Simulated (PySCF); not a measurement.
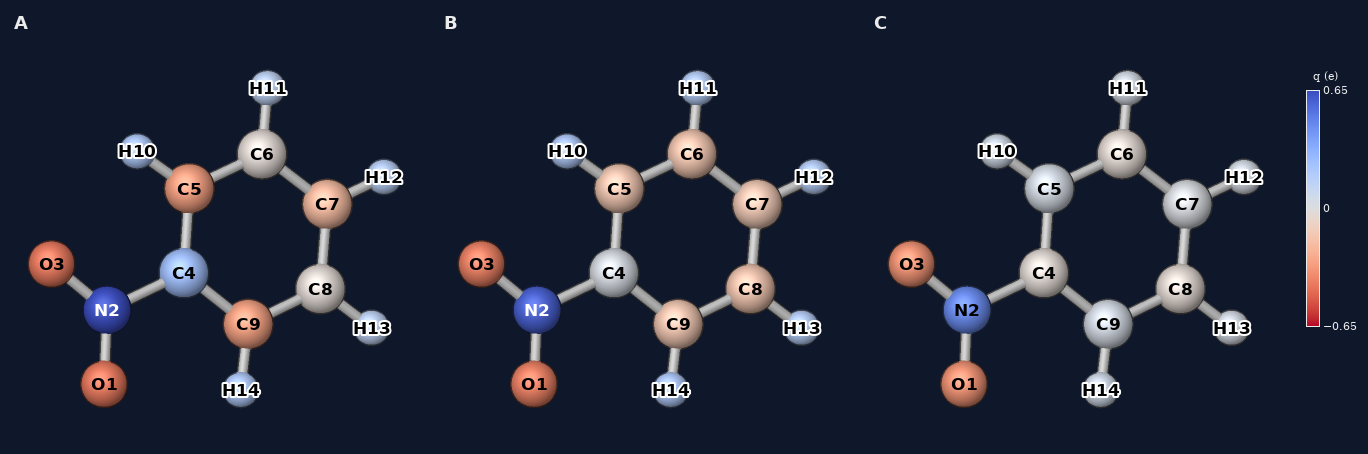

Atomic charges of one calculation by 3 schemes, on one colour scale. The geometry was computed by an optimisation with PBE0-D3(BJ)/def2-TZVP. No frequency run is at hand to confirm it as a minimum. Level of theory: PBE0/pcSseg-2 (PySCF 2.14.0).

**The schemes are ESP-fitted, IAO, Mulliken. Which panel shows which?**

A ESP-fitted, B IAO, C Mulliken.

List the charges (e), one line for each set of equivalent atoms.

| atom | ESP-fitted | IAO | Mulliken |
| --- | --- | --- | --- |
| O1, O3 | −0.41 | −0.39 | −0.34 |
| N2 | 0.64 | 0.58 | 0.45 |
| C4 | 0.24 | 0.03 | −0.03 |
| C5, C9 | −0.30 | −0.14 | 0.04 |
| C6, C8 | −0.03 | −0.15 | −0.03 |
| C7 | −0.20 | −0.13 | 0.02 |
| H10, H14 | 0.19 | 0.19 | 0.06 |
| H11, H13 | 0.13 | 0.17 | 0.04 |
| H12 | 0.15 | 0.16 | 0.04 |

Run time: the PBE0/pcSseg-2 NMR shielding run behind this (14 atoms in its input) took 82 s (wall time) on 2 threads of Intel Xeon Platinum 8259CL, with a peak memory of 2.6 GiB. The host was shared, so the time is rough.
